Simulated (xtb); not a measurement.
## Run report: C2H5F2Si, molecular dynamics

C2H5F2Si, multiplicity 2, SMILES [CH2]C[SiH](F)F, computed with GFN1-xTB (xtb 6.7.1).

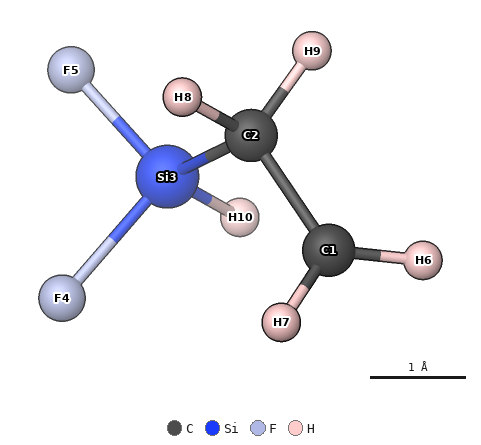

*The starting structure (ball-and-stick view, seen at a tilt; atoms are numbered from 1 in the order of the input).*

## Input file (struc.sdf)
```

     RDKit          3D

 10  9  0  0  0  0  0  0  0  0999 V2000
   -1.3013   -0.6036   -0.6198 C   0  0  0  0  0  3  0  0  0  0  0  0
   -0.3692   -0.3968    0.5553 C   0  0  0  0  0  0  0  0  0  0  0  0
    1.1276    0.4649   -0.0764 Si  0  0  0  0  0  4  0  0  0  0  0  0
    0.6728    2.0255   -0.6492 F   0  0  0  0  0  0  0  0  0  0  0  0
    2.0502    0.8882    1.1093 F   0  0  0  0  0  0  0  0  0  0  0  0
   -1.2970   -1.4792   -1.1708 H   0  0  0  0  0  0  0  0  0  0  0  0
   -1.9473    0.2075   -0.8793 H   0  0  0  0  0  0  0  0  0  0  0  0
   -0.7851    0.1508    1.4442 H   0  0  0  0  0  0  0  0  0  0  0  0
    0.0131   -1.3665    0.9888 H   0  0  0  0  0  0  0  0  0  0  0  0
    1.8726   -0.1350   -1.1393 H   0  0  0  0  0  0  0  0  0  0  0  0
  2  1  1  0
  3  2  1  0
  4  3  1  0
  5  3  1  0
  6  1  1  0
  7  1  1  0
  8  2  1  0
  9  2  1  0
 10  3  1  0
M  RAD  1   1   2
M  END
$$$$
```

## File input.inp
```
$chrg 0
$spin 1
$md
   temp=350
   time=1
   step=4
   dump=100
   hmass=4
   shake=2
$end
```

Run on 1 thread of Intel Xeon (Granite Rapids), 16 GiB of memory available, shared host.

Command:
```bash
xtb struc.sdf -I input.inp --md --gfn1 > out.txt
```

## What the program printed
```
* xtb version 6.7.1
   ID    Z sym.   atoms
    1    6 C      1, 2
    2   14 Si     3
    3    9 F      4, 5
    4    1 H      6-10

           -------------------------------------------------
          |                Calculation Setup                |
           -------------------------------------------------

          program call               : xtb struc.sdf -I input.inp --md --gfn1
          coordinate file            : struc.sdf
          omp threads                :                     1

########################################################################
[WARNING] Please study the warnings concerning your input carefully
-1- prog_main_parseArguments: The use of '--gfn1' is discouraged, please use '--gfn 1' next time
########################################################################

           -------------------------------------------------
          |                 G F N 1 - x T B                 |
           -------------------------------------------------

      * Hamiltonian:
        H0-scaling (s, p, d)           1.850000    2.250000    2.000000
        zeta-weighting                 0.000000
      * Dispersion:
        s8                             2.400000
        a1                             0.630000
        a2                             5.000000
        s9                             0.000000
      * Repulsion:
        kExp                           1.500000
        rExp                           1.000000
      * Coulomb:
        alpha                          2.000000
        third order                    atomic
        anisotropic                    false
      * Halogen bond correction:
        rad-scale                      1.300000
        damping                        0.440000

          ...................................................
          :                      SETUP                      :
          :.................................................:
          :  # basis functions                  36          :
          :  # atomic orbitals                  35          :
          :  # shells                           21          :
          :  # electrons                        31          :
          :  # halogen bonds                     0          :
          :  max. iterations                   250          :
          :  Hamiltonian                  GFN1-xTB          :
          :  restarted?                      false          :
          :  GBSA solvation                  false          :
          :  PC potential                    false          :
          :  electronic temp.          300.0000000     K    :
          :  accuracy                    1.0000000          :
          :  -> integral cutoff          0.2500000E+02      :
          :  -> integral neglect         0.1000000E-07      :
          :  -> SCF convergence          0.1000000E-05 Eh   :
          :  -> wf. convergence          0.2000000E-04 e    :
          :  Broyden damping             0.4000000          :
          :  net charge                          0          :
          :  unpaired electrons                  1          :
          ...................................................

 iter      E             dE          RMSdq      gap      omega  full diag
   1    -19.2460478 -0.192460E+02  0.805E+00    4.85       0.0  T
   2    -19.2567315 -0.106837E-01  0.476E+00    4.58       1.0  T
   3    -19.2572690 -0.537449E-03  0.357E-01    4.62       1.0  T
   4    -19.2575868 -0.317837E-03  0.143E-01    4.51       1.0  T
   5    -19.2576502 -0.633725E-04  0.599E-02    4.56       1.0  T
   6    -19.2577010 -0.508282E-04  0.181E-02    4.54       1.7  T
   7    -19.2577027 -0.164708E-05  0.138E-03    4.55      22.9  T
   8    -19.2577027 -0.304035E-07  0.179E-04    4.55     176.5  T
   9    -19.2577027 -0.158025E-09  0.399E-05    4.55     792.0  T

   *** convergence criteria satisfied after 9 iterations ***

         #    Occupation            Energy/Eh            Energy/eV
      -------------------------------------------------------------
         1        2.0000           -0.8482080             -23.0809
       ...           ...                  ...                  ...
        10        2.0000           -0.5199191             -14.1477
        11        2.0000           -0.5120742             -13.9342
        12        2.0000           -0.5095629             -13.8659
        13        2.0000           -0.5029829             -13.6869
        14        2.0000           -0.4879065             -13.2766
        15        2.0000           -0.4625581             -12.5868
        16        1.0000           -0.3359080              -9.1405 (HOMO)
        17                         -0.1688522              -4.5947 (LUMO)
        18                         -0.1442031              -3.9240
        19                         -0.1231990              -3.3524
        20                         -0.0933702              -2.5407
        21                         -0.0733950              -1.9972
       ...                                ...                  ...
        35                          1.4247544              38.7695
      -------------------------------------------------------------
                  HL-Gap            0.1670558 Eh            4.5458 eV
             Fermi-level           -0.3258066 Eh           -8.8656 eV

 SCC (total)                   0 d,  0 h,  0 min,  0.006 sec
 SCC setup                      ...        0 min,  0.000 sec (  0.870%)
 Dispersion                     ...        0 min,  0.000 sec (  0.388%)
 classical contributions        ...        0 min,  0.000 sec (  0.215%)
 integral evaluation            ...        0 min,  0.001 sec ( 25.341%)
 iterations                     ...        0 min,  0.001 sec ( 25.641%)
 molecular gradient             ...        0 min,  0.003 sec ( 46.186%)
 printout                       ...        0 min,  0.000 sec (  1.266%)

         :::::::::::::::::::::::::::::::::::::::::::::::::::::
         ::                     SUMMARY                     ::
         :::::::::::::::::::::::::::::::::::::::::::::::::::::
         :: total energy             -19.128275292991 Eh    ::
         :: gradient norm              0.111581386540 Eh/a0 ::
         :: HOMO-LUMO gap              4.545819138595 eV    ::
         ::.................................................::
         :: SCC energy               -19.257702705642 Eh    ::
         :: -> electrostatic           0.029206777670 Eh    ::
         :: repulsion energy           0.132337278050 Eh    ::
         :: dispersion energy         -0.002909865399 Eh    ::
         :: halogen bond corr.         0.000000000000 Eh    ::
         :: add. restraining           0.000000000000 Eh    ::
         :: total charge              -0.000000000000 e     ::
         :::::::::::::::::::::::::::::::::::::::::::::::::::::

           -------------------------------------------------
          |                Property Printout                |
           -------------------------------------------------

    * Orbital Energies and Occupations

         #    Occupation            Energy/Eh            Energy/eV
      -------------------------------------------------------------
         1        2.0000           -0.8482080             -23.0809
       ...           ...                  ...                  ...
         4        2.0000           -0.6045268             -16.4500
         5        2.0000           -0.5866307             -15.9630
         6        2.0000           -0.5612714             -15.2730
         7        2.0000           -0.5578003             -15.1785
         8        2.0000           -0.5476729             -14.9029
         9        2.0000           -0.5413168             -14.7300
        10        2.0000           -0.5199191             -14.1477
        11        2.0000           -0.5120742             -13.9342
        12        2.0000           -0.5095629             -13.8659
        13        2.0000           -0.5029829             -13.6869
        14        2.0000           -0.4879065             -13.2766
        15        2.0000           -0.4625581             -12.5868
        16        1.0000           -0.3359080              -9.1405 (HOMO)
        17                         -0.1688522              -4.5947 (LUMO)
        18                         -0.1442031              -3.9240
        19                         -0.1231990              -3.3524
        20                         -0.0933702              -2.5407
        21                         -0.0733950              -1.9972
        22                         -0.0694153              -1.8889
        23                         -0.0517955              -1.4094
        24                         -0.0027854              -0.0758
        25                          0.0363714               0.9897
        26                          0.0545084               1.4833
        27                          0.1095815               2.9819
       ...                                ...                  ...
        35                          1.4247544              38.7695
      -------------------------------------------------------------
                  HL-Gap            0.1670558 Eh            4.5458 eV
             Fermi-level           -0.3258066 Eh           -8.8656 eV

  Mulliken/CM5 charges         n(s)   n(p)   n(d)
     1C    -0.12241 -0.22869   1.050  3.073  0.000
     2C    -0.07100 -0.12478   1.017  3.054  0.000
     3Si    0.52257  0.32848   1.115  1.394  0.969
     4F    -0.27788 -0.26356   1.785  5.493  0.000
     5F    -0.21505 -0.19279   1.756  5.459  0.000
     6H     0.03488  0.09341   0.965  0.000  0.000
     7H     0.04065  0.09536   0.959  0.000  0.000
     8H     0.05972  0.11410   0.940  0.000  0.000
     9H     0.04228  0.09745   0.958  0.000  0.000
    10H    -0.01377  0.08102   1.014  0.000  0.000

Wiberg/Mayer (AO) data.
largest (>0.10) Wiberg bond orders for each atom

 ---------------------------------------------------------------------------
     #   Z sym  total        # sym  WBO       # sym  WBO       # sym  WBO
 ---------------------------------------------------------------------------
     1   6 C    3.323 --     2 C    1.121     6 H    0.988     7 H    0.985
                             3 Si   0.171
     2   6 C    3.978 --     1 C    1.121     3 Si   0.960     9 H    0.919
                             8 H    0.913
     3  14 Si   4.634 --     5 F    1.284     4 F    1.174     2 C    0.960
                            10 H    0.927     1 C    0.171
     4   9 F    1.238 --     3 Si   1.174
     5   9 F    1.349 --     3 Si   1.284
     6   1 H    1.003 --     1 C    0.988
     7   1 H    1.001 --     1 C    0.985
     8   1 H    1.003 --     2 C    0.913
     9   1 H    1.006 --     2 C    0.919
    10   1 H    0.997 --     3 Si   0.927
 ---------------------------------------------------------------------------

 dipole moment from electron density (au)
     X       Y       Z
  -0.0978  -1.1659   0.1547  total (Debye):    3.000

           -------------------------------------------------
          | TOTAL ENERGY              -19.128275292991 Eh   |
          | GRADIENT NORM               0.111581386540 Eh/α |
          | HOMO-LUMO GAP               4.545819138595 eV   |
           -------------------------------------------------
           -------------------------------------------------
          |               Molecular Dynamics                |
           -------------------------------------------------
 trajectories on xtb.trj or xtb.trj.<n>

 MD time /ps        :    1.00
 dt /fs             :    4.00
 SCC accuracy       :    2.00
 temperature /K     :  350.00
 max steps          :   250
 block length (av.) :  1250
 dumpstep(trj) /fs  :  100.00    25
 dumpstep(coords)/fs: 1000.00   250
 H atoms mass (amu) :     4
 # deg. of freedom  :    21
 SHAKE on. # bonds  :           9  all: T
 Berendsen THERMOSTAT on
         time (ps)    <Epot>      Ekin   <T>   T     Etot
      0    0.00      0.00000   0.0291    0.    0.   -19.09918
    200    0.80    -19.02465   0.0116  420.  349.   -19.10789
 average properties
 Epot               :  -19.043789395626863
 Epot (accurate SCC):  -19.119927787492188
 Ekin               :   1.3805636006966377E-002
 Etot               :  -19.029983759619899
 T                  :   415.18849158163914
 normal exit of md()

------------------------------------------------------------------------
------------------------------------------------------------------------
 total:
 *  cpu-time:     0 d,  0 h,  0 min,  1.261 sec
 * ratio c/w:     1.000 speedup
 SCF:
 *  cpu-time:     0 d,  0 h,  0 min,  0.006 sec
 * ratio c/w:     1.000 speedup
 MD:
 *  cpu-time:     0 d,  0 h,  0 min,  1.251 sec
 * ratio c/w:     1.000 speedup
```

## Trajectory as extended XYZ (Å, eV, eV/Å), 10 frames, from step=0 to step=9
```
10
Properties=species:S:1:pos:R:3 step=0 time_fs=0.0 energy=-520.50689
C    -1.3013   -0.6036   -0.6198
C    -0.3692   -0.3968    0.5553
Si    1.1276    0.4649   -0.0764
F     0.6728    2.0255   -0.6492
F     2.0502    0.8882    1.1093
H    -1.2970   -1.4792   -1.1708
H    -1.9473    0.2075   -0.8793
H    -0.7851    0.1508    1.4442
H     0.0131   -1.3665    0.9888
H     1.8726   -0.1350   -1.1393
10
Properties=species:S:1:pos:R:3 step=1 time_fs=100.0 energy=-520.24352
C    -1.4267   -0.6915   -0.6182
C    -0.3316   -0.4325    0.3948
Si    1.1597    0.5633   -0.0133
F     0.5829    2.0652   -0.6314
F     2.1826    0.7944    1.1428
H    -1.8900   -1.6165   -0.6243
H    -1.6214    0.0064   -1.4040
H    -0.6401    0.3077    1.1821
H    -0.1912   -1.4478    0.8680
H     2.0019   -0.0522   -0.9913
10
Properties=species:S:1:pos:R:3 step=2 time_fs=200.0 energy=-520.29577
C    -1.3133   -0.6997   -0.5634
C    -0.4220   -0.2905    0.5900
Si    1.1099    0.5087   -0.0398
F     0.6095    2.0318   -0.6723
F     2.1762    0.6883    1.0859
H    -0.9792   -1.4337   -1.2115
H    -1.7871    0.1689   -0.9680
H    -1.1772    0.3332    1.1410
H    -0.1290   -1.2595    1.0895
H     1.9160    0.0328   -1.1207
10
Properties=species:S:1:pos:R:3 step=3 time_fs=300.0 energy=-520.39224
C    -1.3043   -0.6875   -0.6401
C    -0.4640   -0.3600    0.5760
Si    1.0788    0.4605    0.0027
F     0.7240    2.0152   -0.6511
F     2.1896    0.8336    1.0339
H    -0.8151   -1.2044   -1.3910
H    -2.0524    0.0593   -0.7985
H    -1.0538    0.3407    1.2273
H    -0.3319   -1.3495    1.1031
H     1.8065   -0.1050   -1.0905
10
Properties=species:S:1:pos:R:3 step=4 time_fs=400.0 energy=-520.19993
C    -1.4448   -0.5747   -0.5630
C    -0.3502   -0.4451    0.4751
Si    1.1694    0.4579   -0.0321
F     0.6332    1.9619   -0.6809
F     2.0549    0.8718    1.1848
H    -1.7288   -1.4856   -0.9626
H    -1.4763    0.2282   -1.2680
H    -0.4786    0.3020    1.3048
H    -0.2362   -1.4883    0.8911
H     1.9882    0.1911   -1.1736
10
Properties=species:S:1:pos:R:3 step=5 time_fs=500.0 energy=-520.18974
C    -1.3364   -0.6014   -0.6164
C    -0.4436   -0.3748    0.5853
Si    1.1024    0.4284   -0.0034
F     0.6756    1.9140   -0.7658
F     2.0996    0.8652    1.1152
H    -0.8505   -1.0938   -1.3856
H    -1.9108    0.2801   -0.8050
H    -0.8725    0.1114    1.5033
H    -0.0788   -1.3335    1.0566
H     1.7930    0.1185   -1.2165
10
Properties=species:S:1:pos:R:3 step=6 time_fs=600.0 energy=-520.39100
C    -1.1972   -0.5118   -0.6217
C    -0.3871   -0.4488    0.6559
Si    1.0826    0.4445    0.0048
F     0.5558    1.9456   -0.6583
F     2.1876    0.8747    1.0197
H    -1.1335   -1.3941   -1.1581
H    -1.3749    0.3779   -1.1870
H    -1.0054    0.2452    1.2876
H    -0.3790   -1.4821    1.1106
H     1.6761   -0.0187   -1.2108
10
Properties=species:S:1:pos:R:3 step=7 time_fs=700.0 energy=-520.30717
C    -1.3425   -0.6855   -0.5939
C    -0.3716   -0.4394    0.5416
Si    1.0949    0.5061   -0.0392
F     0.7084    2.0893   -0.5998
F     2.1232    0.7655    1.1060
H    -1.1581   -1.5575   -1.1193
H    -1.7994    0.0527   -1.2175
H    -0.8791    0.4169    1.0632
H    -0.2278   -1.3246    1.2273
H     1.7314    0.0371   -1.2306
10
Properties=species:S:1:pos:R:3 step=8 time_fs=800.0 energy=-520.26793
C    -1.3256   -0.7893   -0.6666
C    -0.4622   -0.3336    0.4907
Si    1.0850    0.5119   -0.0322
F     0.8183    2.1102   -0.6191
F     2.1224    0.7194    1.1154
H    -0.8351   -1.1923   -1.4834
H    -2.3451   -0.4686   -0.6876
H    -1.0687    0.3500    1.1449
H    -0.0678   -1.0032    1.3095
H     1.7572    0.0115   -1.1908
10
Properties=species:S:1:pos:R:3 step=9 time_fs=900.0 energy=-520.40976
C    -1.3698   -0.6990   -0.5832
C    -0.4075   -0.3387    0.5288
Si    1.1164    0.5124   -0.0500
F     0.6326    2.0613   -0.6307
F     2.1207    0.7176    1.1271
H    -1.2119   -1.5275   -1.1824
H    -1.6885    0.0716   -1.2520
H    -0.8891    0.2867    1.3288
H    -0.0643   -1.2460    1.1062
H     1.9312    0.0940   -1.1481
```

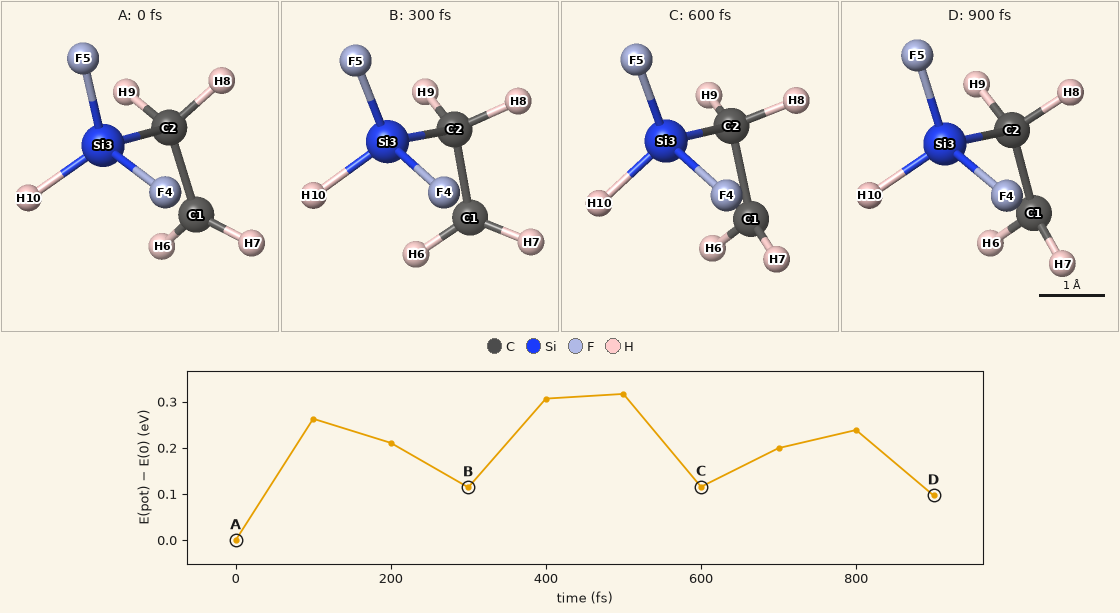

*Frames of the molecular dynamics (ball-and-stick, seen at a tilt) above the curves, on which the letters mark them.*

The trajectory kept here has 10 frames over 900 fs. The potential energy ends 0.097 eV above its first value. After an unweighted best fit of the last frame on the first, the root-mean-square displacement is 0.18 Å, and H7 has moved furthest (0.31 Å).

## Summary

```csv
quantity,value
outcome,finished
trajectory,"10 frames kept, 900 fs"
electrons treated,31
potential energy (first step),−19.128275 hartree
dispersion energy (first step),−0.002910 hartree
basis functions (first step),36
wall time,1.3 s
peak memory,0.07 GiB
```
